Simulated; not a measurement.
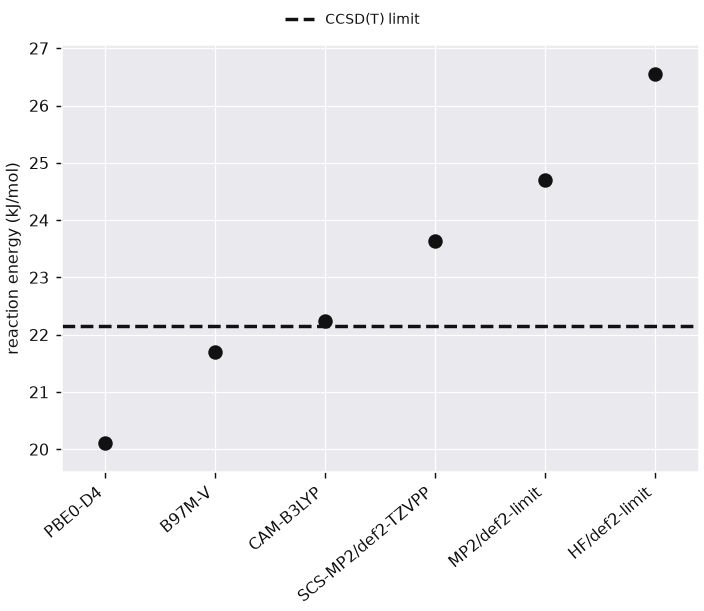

Electronic reaction energy of CH₃Br (CBr) + Si₂NH₆Cl (N[SiH]([SiH3])Cl) → CH₈ClNSi₂ (CN[SiH]([SiH3])Cl) + HBr (Br) (SMILES in brackets) at several levels (functionals in def2-TZVPP unless a basis is named), isolated molecules at PBE0-D4 triple-zeta geometries, minima by their frequencies, no zero-point or thermal terms. The line is frozen-core CCSD(T) at the basis limit (MP2 extrapolated from triple and quadruple zeta, plus CCSD(T) less MP2 in a smaller set). No dispersion term is added to CAM-B3LYP. The distance of SCS-MP2/def2-TZVPP to the limit includes basis error.

> What do zero-point energy and temperature add?

Zero-point change −6.8 kJ/mol; at 298.15 K and 1 bar the CCSD(T) limit plus thermal terms gives an enthalpy of reaction of 17.4 and a free energy of 20.5 kJ/mol (harmonic PBE0-D4 modes, ideal gas).

> What range do the values span, the line included?

From 20.1 kJ/mol (PBE0-D4) to 26.5 kJ/mol (HF/def2-limit).

Note: no scalar relativity up to krypton; outer-core shells are correlated without core-valence functions, which makes the correlated values less sure; one conformer of each flexible molecule.
